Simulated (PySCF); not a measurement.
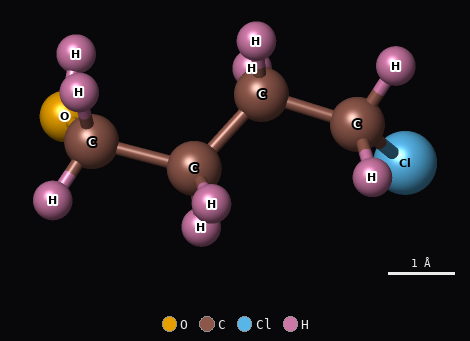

*The structure (ball-and-stick view, seen at a tilt).*

Bond lengths as drawn: C–C 1.52 to 1.61 Å, C–Cl 1.82 Å, C–H 1.05 to 1.15 Å, C–O 1.44 Å and H–O 0.98 Å.

# NMR shielding calculation of C₄H₉ClO

The run: NMR shielding calculation of C₄H₉ClO, SMILES OCCCCCl. Method and program: GIAO KT3/pcSseg-1 NMR shielding, non-relativistic, gas phase (PySCF 2.14.0).

The geometry comes from this level: GFN2-xTB, MD frame at 6975 fs, 400 K. Figures and captions count atoms from 1; the log counts them from 0 in places.

**The program's output**
```
coarse grid: 12640 points
cycle   1  E = -699.6471675150  dE =  2.338e-01  |g| = 7.840e-01  |ddm| = 3.237e+00
cycle   2  E = -699.3610118545  dE =  2.862e-01  |g| = 1.403e+00  |ddm| = 2.331e+00
cycle   3  E = -699.7663530182  dE = -4.053e-01  |g| = 1.724e-01  |ddm| = 1.832e+00
cycle   4  E = -699.7722360458  dE = -5.883e-03  |g| = 6.581e-02  |ddm| = 2.218e-01
cycle   5  E = -699.7732036120  dE = -9.676e-04  |g| = 2.111e-02  |ddm| = 7.246e-02
cycle   6  E = -699.7733094611  dE = -1.058e-04  |g| = 4.713e-03  |ddm| = 2.566e-02
cycle   7  E = -699.7733147738  dE = -5.313e-06  |g| = 1.467e-03  |ddm| = 6.668e-03
final grid: 116136 points
cycle   8  E = -699.8140082872  dE = -1.650e-04  |g| = 2.473e-02  |ddm| = 5.077e-02
cycle   9  E = -699.8138208784  dE =  1.874e-04  |g| = 3.744e-02  |ddm| = 5.055e-02
cycle  10  E = -699.8140958403  dE = -2.750e-04  |g| = 5.834e-03  |ddm| = 3.525e-02
cycle  11  E = -699.8141022684  dE = -6.428e-06  |g| = 1.173e-03  |ddm| = 5.136e-03
cycle  12  E = -699.8141026413  dE = -3.729e-07  |g| = 2.359e-04  |ddm| = 1.547e-03
cycle  13  E = -699.8141026550  dE = -1.373e-08  |g| = 5.568e-05  |ddm| = 2.673e-04
cycle  14  E = -699.8141026557  dE = -6.510e-10  |g| = 2.475e-05  |ddm| = 6.279e-05
```

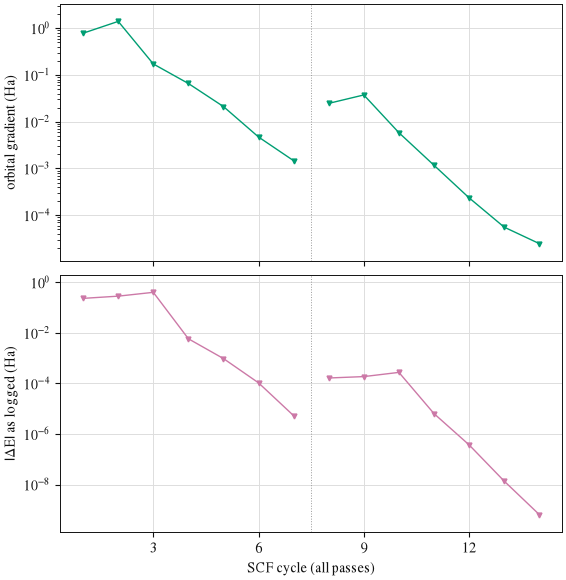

*Convergence of the self-consistent field: orbital gradient and size of the energy change against the SCF cycle. The dotted line marks the change from a coarse to the final integration grid.*

The first 7 cycles use a coarse grid, the final grid takes over at cycle 8, and the field converges after 14 cycles in all.

```
converged SCF energy = -699.8141026557

GIAO shielding tensors (ppm)
atom      isotropic    diamagn.    paramagn.     s11        s22        s33       span
  0 O      281.291     369.520     -88.229    260.301    278.567    305.003     44.702
  1 C      109.915     258.391    -148.476     75.835    106.236    147.675     71.840
  2 C      140.893     253.446    -112.553    113.424    139.750    169.505     56.081
  3 C      148.138     241.026     -92.888    133.771    139.264    171.379     37.608
  4 C      124.717     243.030    -118.313     90.476    130.739    152.936     62.460
  5 Cl     792.877    1142.344    -349.468    528.686    763.115   1086.829    558.143
  6 H       30.355      26.551       3.804     23.025     27.621     40.419     17.394
  7 H       27.383      34.836      -7.452     22.321     27.919     31.910      9.589
  8 H       26.822      35.180      -8.358     21.900     27.310     31.257      9.357
  9 H       28.408      29.998      -1.590     24.514     29.345     31.364      6.850
 10 H       29.881      39.883     -10.002     26.144     29.242     34.257      8.113
 11 H       28.529      24.544       3.985     24.450     30.081     31.055      6.605
 12 H       30.600      33.725      -3.124     25.526     30.572     35.703     10.177
 13 H       27.482      25.866       1.616     20.943     28.501     33.004     12.061
 14 H       27.211      29.547      -2.336     21.725     27.359     32.549     10.824
```

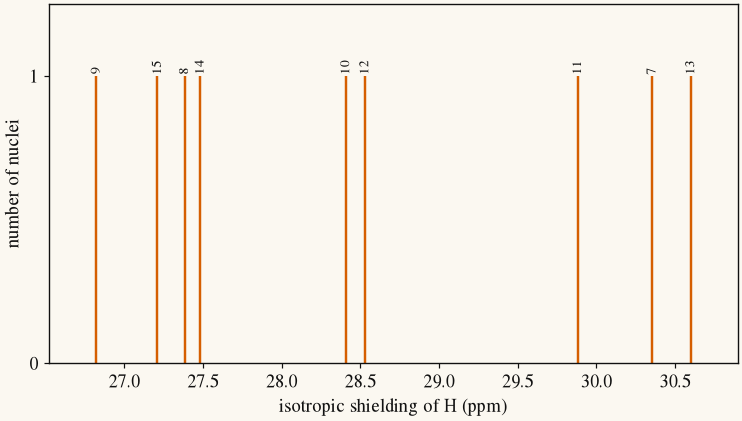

*Isotropic shieldings of the hydrogen nuclei in this fixed geometry, labelled by atom number; shielding grows to the right, so chemical shift grows to the left.*

The least shielded is H9 (26.8 ppm), the most shielded H13 (30.6 ppm).

This output came from the following input.

**Input**
```
{"job": {"kind": "nmr", "xc": "KT3", "basis": "pcSseg-1", "pop": false}, "charge": 0, "multiplicity": 1}
O      3.041412     1.181834    -5.455255
C      2.377162     0.953319    -4.202979
C      3.289155     0.191657    -3.113679
C      4.515061     0.954389    -2.595068
C      5.390681     0.159556    -1.634528
Cl     6.706460    -0.859644    -2.372500
H      3.565194     2.004546    -5.459222
H      1.531637     0.298021    -4.436759
H      1.940231     1.860886    -3.653771
H      3.529062    -0.803800    -3.605734
H      2.721301    -0.217964    -2.246289
H      5.202558     1.175292    -3.483680
H      4.290184     1.861339    -2.108779
H      5.909363     0.900546    -1.019254
H      4.813399    -0.523061    -0.917238
```

The first line tells a small driver script what to run in PySCF; the rest is the geometry in Å.

Launched with:
```bash
OMP_NUM_THREADS=1 python <driver script> task.json out
```

**Summary**

```json
{"quantity": "outcome", "value": "converged"}
{"quantity": "total energy", "value": "−699.814103 hartree"}
{"quantity": "HOMO", "value": "−6.44 eV"}
{"quantity": "LUMO", "value": "−0.55 eV"}
{"quantity": "dipole moment", "value": "3.03 D"}
{"quantity": "isotropic shielding, O", "value": "281.3 ppm"}
{"quantity": "isotropic shielding, C", "value": "109.9 to 148.1 ppm"}
{"quantity": "isotropic shielding, Cl", "value": "792.9 ppm"}
{"quantity": "isotropic shielding, H", "value": "26.8 to 30.6 ppm"}
{"quantity": "hardware", "value": "1 CPU thread, shared host"}
{"quantity": "wall time", "value": "19 s"}
{"quantity": "peak memory", "value": "0.63 GiB"}
```

Hardware: one thread of Intel Xeon Platinum 8581C. The machine was shared with other jobs.
